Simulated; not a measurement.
# Ag(100) / 5 layers MgO / Fe(100) under bias, part 2 of 3

Aim: the current through Ag(100) / 5 layers MgO / Fe(100) against voltage, with the density solved under bias.

unnamed code; plane-wave DFT, PBE+D3(BJ), PAW files, collinear spin; relaxation of a short slab with its lowest layers held; PAW set soft_1 (the session's first sound run).

So far. Step 2 (Relaxation of a short slab): The largest force component on a free atom ends at 0.022 eV/Å, under the tolerance of 0.03, after 13 steps.

## 3. Current against voltage

This step: plane-wave DFT, PBE, PAW files, collinear spin; density and current solved under bias between two reservoirs (Landauer), middle relaxed in a short slab, bulk layers laid on; PAW set soft_1.

System of this step: Ag(100) / 5 layers MgO / Fe(100). The cell holds 39 atoms: 13 Ag, 5 O, 5 Mg and 16 Fe. Its edges and angles: a = 2.889 Å, b = 2.889 Å, c = 72.826 Å, α = 90.0°, β = 90.0°, γ = 90.0°. It derives from MgO and Ag and Fe. Regions: left lead, 13 atoms (13 Ag); barrier, 10 atoms (5 O and 5 Mg); right lead, 16 atoms (16 Fe). Vacuum lies along c.

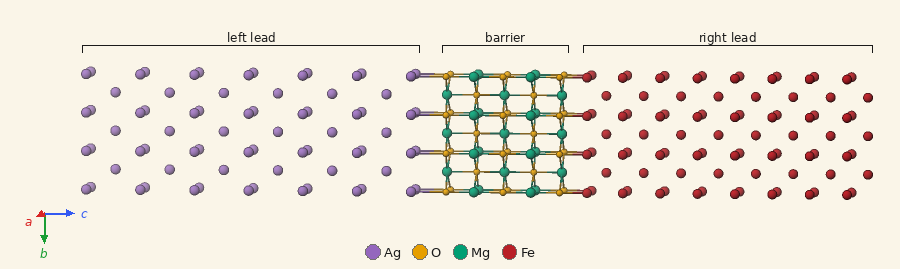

The cell of this step (silver purple, oxygen orange, magnesium teal, iron red). 1×3×1 cells are drawn. Some periodic images of atoms are drawn too.

input.yaml

```yaml
crystal:
  lattice:
    - [2.8893797293, 0.0, 0.0]
    - [0.0, 2.8893797293, 0.0]
    - [0.0, 0.0, 72.8260956206]
  atoms:
    - { symbol: Ag, position: [0.0, 0.0, 0.0961193915] }
    - { symbol: Ag, position: [0.5, 0.5, 0.1241738957] }
    - { symbol: Ag, position: [0.0, 0.0, 0.1522283998] }
    - { symbol: Ag, position: [0.5, 0.5, 0.1802829039] }
    - { symbol: Ag, position: [0.0, 0.0, 0.208337408] }
    - { symbol: Ag, position: [0.5, 0.5, 0.2363919122] }
    - { symbol: Ag, position: [0.0, 0.0, 0.2644464163] }
    - { symbol: Ag, position: [0.5, 0.5, 0.2925009204] }
    - { symbol: Ag, position: [0.0, 0.0, 0.3205554246] }
    - { symbol: Ag, position: [0.5, 0.5, 0.3486099287] }
    - { symbol: Ag, position: [0.0, 0.0, 0.3766644328] }
    - { symbol: Ag, position: [0.5, 0.5, 0.4049095101] }
    - { symbol: Ag, position: [0.0, 0.0, 0.4327419774] }
    - { symbol: O, position: [0.0, 0.0, 0.4689444684] }
    - { symbol: Mg, position: [0.5, 0.5, 0.4676757238] }
    - { symbol: O, position: [0.5, 0.5, 0.4984155922] }
    - { symbol: Mg, position: [0.0, 0.0, 0.4977646341] }
    - { symbol: O, position: [0.0, 0.0, 0.5279533131] }
    - { symbol: Mg, position: [0.5, 0.5, 0.5272444139] }
    - { symbol: O, position: [0.5, 0.5, 0.557561868] }
    - { symbol: Mg, position: [0.0, 0.0, 0.5567139744] }
    - { symbol: O, position: [0.0, 0.0, 0.5866009338] }
    - { symbol: Mg, position: [0.5, 0.5, 0.5868294293] }
    - { symbol: Fe, position: [0.0, 0.0, 0.6150490688], spin: 3.0 }
    - { symbol: Fe, position: [0.5, 0.5, 0.6327006386], spin: 3.0 }
    - { symbol: Fe, position: [0.0, 0.0, 0.6520706365], spin: 3.0 }
    - { symbol: Fe, position: [0.5, 0.5, 0.6714406343], spin: 3.0 }
    - { symbol: Fe, position: [0.0, 0.0, 0.6908106322], spin: 3.0 }
    - { symbol: Fe, position: [0.5, 0.5, 0.71018063], spin: 3.0 }
    - { symbol: Fe, position: [0.0, 0.0, 0.7295506279], spin: 3.0 }
    - { symbol: Fe, position: [0.5, 0.5, 0.7489206257], spin: 3.0 }
    - { symbol: Fe, position: [0.0, 0.0, 0.7682906235], spin: 3.0 }
    - { symbol: Fe, position: [0.5, 0.5, 0.7876606214], spin: 3.0 }
    - { symbol: Fe, position: [0.0, 0.0, 0.8070306192], spin: 3.0 }
    - { symbol: Fe, position: [0.5, 0.5, 0.8264006171], spin: 3.0 }
    - { symbol: Fe, position: [0.0, 0.0, 0.8457706149], spin: 3.0 }
    - { symbol: Fe, position: [0.5, 0.5, 0.8651406128], spin: 3.0 }
    - { symbol: Fe, position: [0.0, 0.0, 0.8845106106], spin: 3.0 }
    - { symbol: Fe, position: [0.5, 0.5, 0.9038806085], spin: 3.0 }
magnetization:
  spin_polarized: true
kpoints:
  mp_grid: { grid: [7, 7, 1] }
hamiltonian:
  xc: pbe
  pseudopotentials: { kind: paw, paw: { folder: soft_1 } }
scf:
  occupations: { method: fermi_dirac, width: 0.1 }
  max_iter: 80
output:
  current_voltage:
    leads: [[4, 6], [31, 33]]
    bias: [0.5, -0.5, 1.0, -1.0]
    kmesh: [20, 20]
    de: 0.036
    electrode_ends: [12, 23]
  write_potential: true
  write_density: true
  volumetric_format: npy
  elf: true
```

On the command line:

```sh
$ dft run input.yaml --threads 4 --pin off --max-ram 15360MiB --backend cpu --events-out ev --progress --plain --runs-dir out
```

Numbers of over 12 decimals in the logs are rounded to 6 here.

What it wrote:

```text
[...]
Crystal: 39 atoms, lattice volume = 607.990 Å³
Basis set: ecut = 420 eV, 11799 PW (Γ)
Bands: 379, of which v1, the nominal top of the filled ones, is band 292 counted from 1 (291 counted from 0)
Symmetry: 8 space group operations
[...]
k-points: 10 of 49
[...]
Starting moments: Σ|m| = 48 μB on 16 of 39 sites
[...]
SCF iter   1: F=—  HF=-182844.932279 eV  |F-HF|=—  |Δ(HF+E_count)|=         —  Δρ=5.69e-2 (↑5.47e-2 ↓5.69e-2)  dr2=5.94e3  dr2_m=3.07e0  M=38.791 μB ∫|m|=39.364 μB  β_m=0.30  ethr=3.10e-3  ⟨swp⟩=6.7  Hψ=30365  notcnv=0  defer=471
[...]
SCF iter  17: F=-182832.903022 eV  HF=-182832.903022 eV  |F-HF|=4.63e-8  |Δ(HF+E_count)|=   1.80e-9  Δρ=9.91e-7 (↑8.97e-7 ↓9.91e-7)  dr2=4.65e-8  dr2_m=1.90e-9  M=37.640 μB ∫|m|=39.578 μB  ethr=1.47e-11  ⟨swp⟩=12.8  Hψ=39286  notcnv=0
SCF 1 converged in 17 iterations: F = -182832.903022 eV  dr2 = 4.65e-8
[...]
bias +0 V, iteration  1: dr2 1.93e-1 eV, mean Fermi level 12.7889 eV
bias +0 V, iteration  2: dr2 1.03e-1 eV, mean Fermi level 12.7895 eV
bias +0 V, iteration  3: dr2 1.12e-3 eV, mean Fermi level 12.7858 eV
bias +0 V, iteration  4: dr2 2.50e-4 eV, mean Fermi level 12.7872 eV
bias +0 V, iteration  5: dr2 6.99e-4 eV, mean Fermi level 12.7868 eV
bias +0 V, iteration  6: dr2 1.45e-4 eV, mean Fermi level 12.7875 eV
bias +0 V, iteration  7: dr2 1.82e-4 eV, mean Fermi level 12.7872 eV
bias +0 V, iteration  8: dr2 9.36e-5 eV, mean Fermi level 12.7875 eV
bias +0 V, iteration  9: dr2 2.35e-5 eV, mean Fermi level 12.7873 eV
bias +0 V, iteration 10: dr2 2.04e-5 eV, mean Fermi level 12.7875 eV
bias +0 V, iteration 11: dr2 8.80e-6 eV, mean Fermi level 12.7874 eV
bias +0 V, iteration 12: dr2 3.55e-6 eV, mean Fermi level 12.7874 eV
bias +0 V, iteration 13: dr2 3.32e-6 eV, mean Fermi level 12.7874 eV
bias +0 V, iteration 14: dr2 1.40e-6 eV, mean Fermi level 12.7875 eV
bias +0 V, iteration 15: dr2 1.70e-7 eV, mean Fermi level 12.7874 eV
bias +0 V, iteration 16: dr2 1.03e-7 eV, mean Fermi level 12.7874 eV
bias +0 V, iteration 17: dr2 1.62e-7 eV, mean Fermi level 12.7874 eV
bias +0 V, iteration 18: dr2 7.46e-9 eV, mean Fermi level 12.7874 eV
bias +0.5 V, iteration  1: dr2 1.63e2 eV, mean Fermi level 12.9648 eV
bias +0.5 V, iteration  2: dr2 5.99e0 eV, mean Fermi level 12.8154 eV
bias +0.5 V, iteration  3: dr2 1.97e-1 eV, mean Fermi level 12.7849 eV
bias +0.5 V, iteration  4: dr2 4.34e-2 eV, mean Fermi level 12.7757 eV
bias +0.5 V, iteration  5: dr2 2.88e-2 eV, mean Fermi level 12.7679 eV
bias +0.5 V, iteration  6: dr2 2.95e-2 eV, mean Fermi level 12.7775 eV
bias +0.5 V, iteration  7: dr2 8.52e-3 eV, mean Fermi level 12.7745 eV
bias +0.5 V, iteration  8: dr2 2.41e-3 eV, mean Fermi level 12.7750 eV
bias +0.5 V, iteration  9: dr2 7.20e-4 eV, mean Fermi level 12.7747 eV
bias +0.5 V, iteration 10: dr2 1.06e-4 eV, mean Fermi level 12.7751 eV
bias +0.5 V, iteration 11: dr2 1.08e-4 eV, mean Fermi level 12.7752 eV
bias +0.5 V, iteration 12: dr2 1.51e-4 eV, mean Fermi level 12.7753 eV
bias +0.5 V, iteration 13: dr2 1.16e-4 eV, mean Fermi level 12.7751 eV
bias +0.5 V, iteration 14: dr2 1.04e-5 eV, mean Fermi level 12.7754 eV
bias +0.5 V, iteration 15: dr2 1.84e-6 eV, mean Fermi level 12.7753 eV
bias +0.5 V, iteration 16: dr2 7.45e-7 eV, mean Fermi level 12.7752 eV
bias +0.5 V, iteration 17: dr2 6.03e-7 eV, mean Fermi level 12.7752 eV
bias +0.5 V, iteration 18: dr2 3.53e-7 eV, mean Fermi level 12.7752 eV
bias +0.5 V, iteration 19: dr2 1.07e-7 eV, mean Fermi level 12.7752 eV
bias +0.5 V, iteration 20: dr2 1.10e-7 eV, mean Fermi level 12.7752 eV
bias +0.5 V, iteration 21: dr2 6.83e-8 eV, mean Fermi level 12.7752 eV
bias -0.5 V, iteration  1: dr2 8.84e-4 eV, mean Fermi level 12.7985 eV
[...]
bias -1 V, iteration  1: dr2 3.64e-3 eV, mean Fermi level 12.8097 eV
bias -1 V, iteration  2: dr2 1.11e-3 eV, mean Fermi level 12.8117 eV
bias -1 V, iteration  3: dr2 1.49e-3 eV, mean Fermi level 12.8121 eV
bias -1 V, iteration  4: dr2 2.40e-4 eV, mean Fermi level 12.8114 eV
bias -1 V, iteration  5: dr2 1.40e-4 eV, mean Fermi level 12.8119 eV
bias -1 V, iteration  6: dr2 3.93e-5 eV, mean Fermi level 12.8114 eV
bias -1 V, iteration  7: dr2 7.62e-5 eV, mean Fermi level 12.8114 eV
bias -1 V, iteration  8: dr2 2.75e-5 eV, mean Fermi level 12.8114 eV
bias -1 V, iteration  9: dr2 1.33e-5 eV, mean Fermi level 12.8115 eV
bias -1 V, iteration 10: dr2 6.33e-7 eV, mean Fermi level 12.8116 eV
bias -1 V, iteration 11: dr2 2.69e-7 eV, mean Fermi level 12.8116 eV
bias -1 V, iteration 12: dr2 3.66e-8 eV, mean Fermi level 12.8116 eV
transmission: 677 of 6732 steps passed
transmission: 1348 of 6732 steps passed
[...]
transmission: 6732 of 6732 steps passed
[...]
SCF converged after 17 iterations
Magnetization: 37.6402 μB (310.3201 up, 272.6799 down)
Absolute magnetization: 39.5797 μB (∫|ρ↑−ρ↓|, with the PAW one-centre terms)
[...]
Per-site moments (μB) at R_I (Å): [(3.3262533472317627e-8, 1.191869), (-2.1011197898638754e-7, 1.191869), (7.419755257748634e-8, 1.191869), (-1.990833711544465e-7, 1.191869), (-2.584933057283326e-7, 1.191869), (-2.596004092370343e-7, 1.191869), (1.2089808215659865e-8, 1.191869), (-1.6143636812250873e-7, 1.191869), (-4.080931705907859e-8, 1.191869), (-3.9924946786366963e-7, 1.191869), (-2.8827942291904785e-7, 1.191869 [...]
Free energy (F): -182832.903022 eV
[...]
Internal energy: -182832.249433 eV  (E = F + TS)
E sigma→0 (E₀):  -182832.576227 eV
Entropy (-TS):   -0.653589 eV (-16.759 meV/atom)
Fermi energy:    12.785483 eV
[...]
--- Band table (eV; the first three rows and the last of 20) ---
  k-point 0 ↑: bands = [... 288 lower, 11.4217, 11.4217, 11.4290, 11.4663, 11.6259, 11.6543, 11.6807, 11.6957, ... 83 higher]
  k-point 1 ↑: bands = [... 288 lower, 11.4133, 11.5021, 11.5334, 11.5491, 11.5721, 11.6073, 11.6562, 11.7003, ... 83 higher]
  k-point 2 ↑: bands = [... 288 lower, 11.5862, 11.5958, 11.6204, 11.6429, 11.6692, 11.6749, 11.6787, 11.7009, ... 83 higher]
  k-point 9 ↓: bands = [... 288 lower, 14.6909, 14.7188, 14.7229, 14.7311, 14.7327, 14.7351, 14.7437, 14.7466, ... 83 higher]
--- Current–voltage curve ---
  leads      : [4, 6] from 7.00 to 27.43 and [31, 33] from 46.08 to 65.83 Å, reservoirs outside 20.00 and 53.26
  electrodes : end at 31.51 and 44.79 Å
  density    : 413 bands, filled at a thermal energy of 1.000e-1 eV; current at 300 K
  bias (V)   current (A)   every other point   every other energy   edges, levels   drop (V)   electrons moved   misfit (meV)   iterations
        +0      0.0000e0            0.0000e0             0.0000e0        0.0000e0     +0.000            0.00e0           65.9   18
      +0.5     5.0859e-9           5.1557e-9            5.1074e-9      5.4327e-11     +0.500           1.97e-3           67.0   21
      -0.5    -4.1289e-9          -4.1985e-9           -4.1301e-9      3.9025e-10     -0.497          -1.96e-3           64.5   12
        +1     1.1224e-8           1.1382e-8            1.1237e-8      1.5185e-10     +0.999           3.96e-3           68.0   14
        -1    -7.9555e-9          -8.1498e-9           -7.9585e-9      5.0079e-10     -0.995          -3.89e-3           63.8   12
  At 0 V the conductance is 9.1160e-9 S, 1.0919e11 S/m².
```

It took 2.2 h on 4 threads of Arm Neoverse V1, shared host; peak memory 8.3 GiB; 8.2 h of CPU time.

In the SCF lines HF is the Harris–Foulkes energy and dr2 the Hartree energy of the density residual, in eV; the loop may stop once dr2 is under the threshold and the program's other checks hold. Hψ counts applications of the Hamiltonian.

This step gave:

- free energy: -182832.9030 eV
- energy at zero smearing: -182832.5762 eV
- Fermi energy: 12.79 eV
- magnetization: 37.64 μB
- absolute magnetization: 39.58 μB
- conductance at 0 V: 1.09e11 S/m²
- conductance at 0 V per cell: 1.18e-4 G₀
- current at 0.5 V: 5.09e-9 A
- voltage drop at 0.5 V: 0.4996 V
- current at -0.5 V: -4.13e-9 A
- voltage drop at -0.5 V: -0.4970 V
- current at 1 V: 1.12e-8 A
- voltage drop at 1 V: 0.9990 V
- current at -1 V: -7.96e-9 A
- voltage drop at -1 V: -0.9947 V
- cell area: 8.349 Å²

Cell area 8.349 Å². Table of current through one cell by bias:

```csv
bias (V),I (nA),current ampere up (nA),current_ampere down (nA)
-1.000,-7.96,-7.82,-0.138
-0.500,-4.13,-4.05,-0.0795
0.000,0,0,0
0.500,5.09,5.00,0.0823
1.000,11.2,11.0,0.184
```

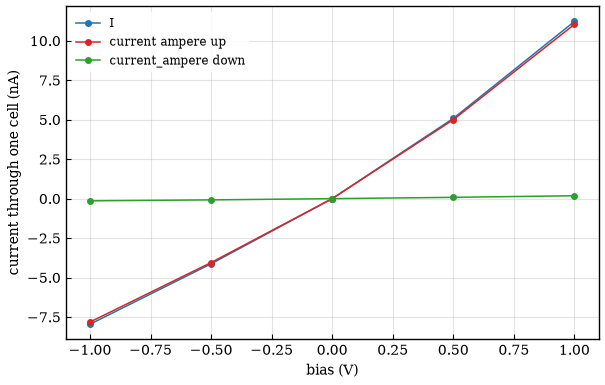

Current through one cell, plotted against bias.

Curves for up to five of the biases; the window between the two Fermi levels is ±V/2. The transmission per spin, zone mean, spin up by energy, zero at the mean Fermi level; read off at these points:

```csv
energy (eV),0 V,0.5 V,-0.5 V,1 V,-1 V
-0.6,-,-,-,1.6e-4,8.4e-5
-0.4,-,1.6e-4,1.1e-4,1.9e-4,8.1e-5
-0.2,1.8e-4,2.0e-4,1.5e-4,2.1e-4,1.1e-4
0.0,2.3e-4,2.7e-4,2.0e-4,2.7e-4,1.7e-4
0.2,3.1e-4,3.2e-4,2.8e-4,3.3e-4,2.5e-4
0.4,-,4.0e-4,4.0e-4,4.0e-4,3.7e-4
0.6,-,-,-,4.8e-4,5.7e-4
```

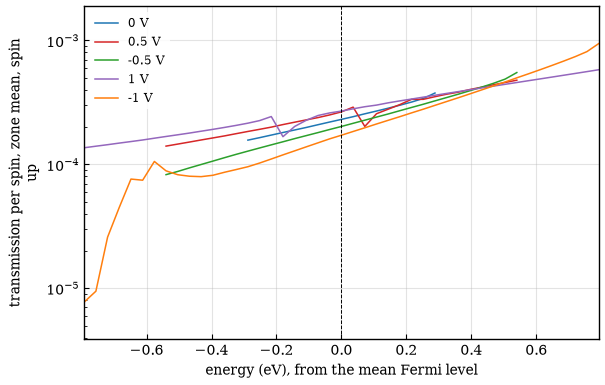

Transmission per spin, zone mean, spin up against energy.

Curves for up to five of the biases; the window between the two Fermi levels is ±V/2. The transmission per spin, zone mean, spin down by energy, zero at the mean Fermi level; read off at these points:

```csv
energy (eV),0 V,0.5 V,-0.5 V,1 V,-1 V
-0.70,-,-,-,3.7e-6,1.2e-6
-0.60,-,-,-,3.1e-6,1.3e-6
-0.50,-,5.6e-6,2.7e-6,2.3e-6,1.4e-6
-0.40,-,2.2e-6,3.9e-6,2.9e-5,1.3e-6
-0.30,-,2.1e-6,3.8e-6,5.7e-7,1.9e-6
-0.25,6.2e-6,2.0e-6,3.6e-6,7.4e-7,2.3e-6
-0.22,5.5e-6,3.9e-6,4.3e-6,8.8e-7,3.2e-6
-0.20,4.1e-6,3.1e-6,4.6e-6,9.6e-7,3.4e-6
-0.10,3.3e-6,1.2e-6,4.7e-6,1.9e-6,3.5e-6
0.00,2.2e-6,8.2e-7,6.9e-6,2.4e-6,3.2e-6
0.04,3.3e-6,1.1e-6,5.6e-6,3.1e-6,4.3e-6
0.10,1.6e-6,1.5e-6,2.7e-6,3.9e-6,5.1e-6
0.20,6.8e-7,3.3e-6,2.3e-6,5.0e-6,5.6e-6
0.30,-,4.2e-6,2.1e-6,6.0e-6,5.2e-6
0.36,-,5.2e-6,2.3e-5,6.6e-6,2.9e-6
0.40,-,6.1e-6,5.0e-7,6.8e-6,4.1e-6
0.50,-,7.1e-6,1.3e-6,8.1e-6,2.2e-6
0.60,-,-,-,1.0e-5,1.0e-6
0.70,-,-,-,1.3e-5,1.2e-6
```

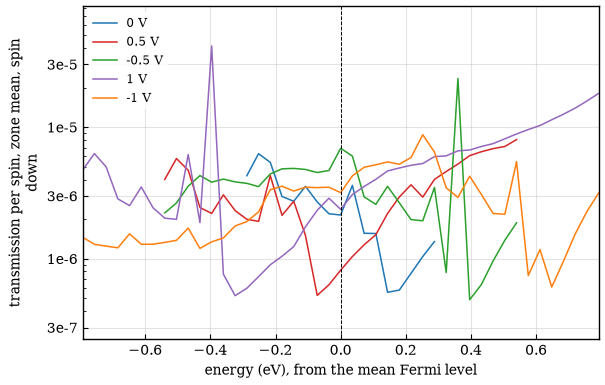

Transmission per spin, zone mean, spin down against energy.

(Continued in part 3 of 3.)

[Logs are printed without paths, hosts, clocks, repeated set-up lines and the standing remarks that a program may print on its own settings, such as how far it seeks lower states.]

[Hosts, paths, dates, database ids (printed as entryN), source tags and the programs' standing remarks are cut or masked in the printed files.]
